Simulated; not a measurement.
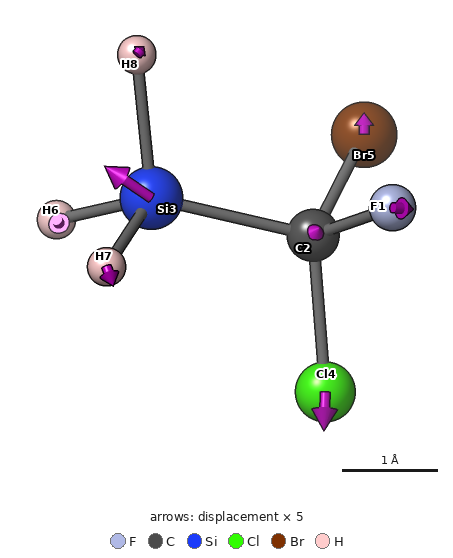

A relaxation of CH₃BrClFSi (coarse preliminary run). The starting structure is drawn; purple arrows show the displacements, 5 times their true length. The two geometries are superimposed by the best rigid fit.

The picture is a ball-and-stick view, seen at a tilt.

The start comes from a force field.

These are results of RKS PBE-D4/def2-SVP, not measurements. (force threshold 0.03 eV/Å; at most 200 steps)

> What happened in the run?

Si3 moves most after the best rigid fit: 0.13 Å. By element the largest moves are Si 0.13 Å, Cl 0.09 Å, F 0.06 Å, H 0.06 Å, Br 0.05 Å, C 0.04 Å. Among the contacts that change: C2–Si3 1.813 → 1.932 Å, C2–Cl4 1.699 → 1.799 Å, Si3–H8 1.565 → 1.499 Å, C2–Br5 1.945 → 1.988 Å. Bond angles that change, for instance: C2–Si3–H7 114.3° → 107.2°, H7–Si3–H8 103.8° → 110.6°, H6–Si3–H8 105.0° → 111.6°. The energy falls by 0.371 eV in 5 accepted moves (6 points after the start). Largest force component: 2.7 eV/Å at the start, 0.0088 eV/Å at the end. The line search rejected the trial step at point 5 of the run, counted from 0.

Timing: the run behind this (8 atoms in its input) took 12 s of wall time on 4 threads of Arm Neoverse V1. The command was `dft run in.yaml --threads 4 --pin off --events-out ev --progress --plain --max-ram 10444MiB`. The host was shared with other jobs. The program was a development build.
